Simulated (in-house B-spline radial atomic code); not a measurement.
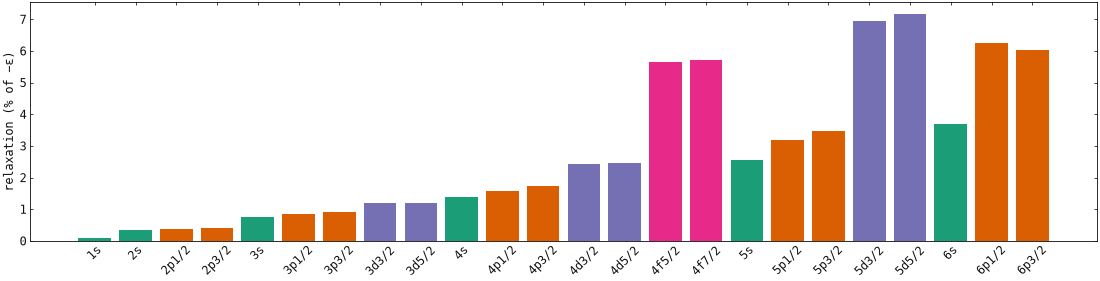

The neutral radon atom in the configuration [Xe] 4f14 5d10 6s2 6p6. Level of theory: Dirac-Hartree-Fock, average of configuration, Fermi nucleus, basis-set limit. Computed with an in-house B-spline radial code. One electron is taken from each of the shells shown in turn, and the ion is relaxed; bars are coloured by l. The plot shows the relaxation energy, Koopmans' value −ε less the difference of self-consistent energies, as a share of −ε.

### Which hole relaxes most as a share of −ε, and what are the binding energies?

Among the shells shown the largest bar is that of 5d5/2. 1s: −ε = 99.08 keV, relaxed 98.98 keV, relaxation 99.8 eV (0.10 %); 2s: −ε = 18.20 keV, relaxed 18.14 keV, relaxation 60.1 eV (0.33 %); 2p1/2: −ε = 17.48 keV, relaxed 17.41 keV, relaxation 65.5 eV (0.37 %); 2p3/2: −ε = 14.72 keV, relaxed 14.66 keV, relaxation 60.6 eV (0.41 %); 3s: −ε = 4540 eV, relaxed 4506 eV, relaxation 34.1 eV (0.75 %); 3p1/2: −ε = 4215 eV, relaxed 4179 eV, relaxation 35.5 eV (0.84 %); 3p3/2: −ε = 3585 eV, relaxed 3552 eV, relaxation 32.8 eV (0.92 %); 3d3/2: −ε = 3063 eV, relaxed 3027 eV, relaxation 36.3 eV (1.2 %).

Timing: 25 timed runs behind this needed 1.9 to 2.9 s of wall time each (median 2.7 s), on one thread (processor not recorded).
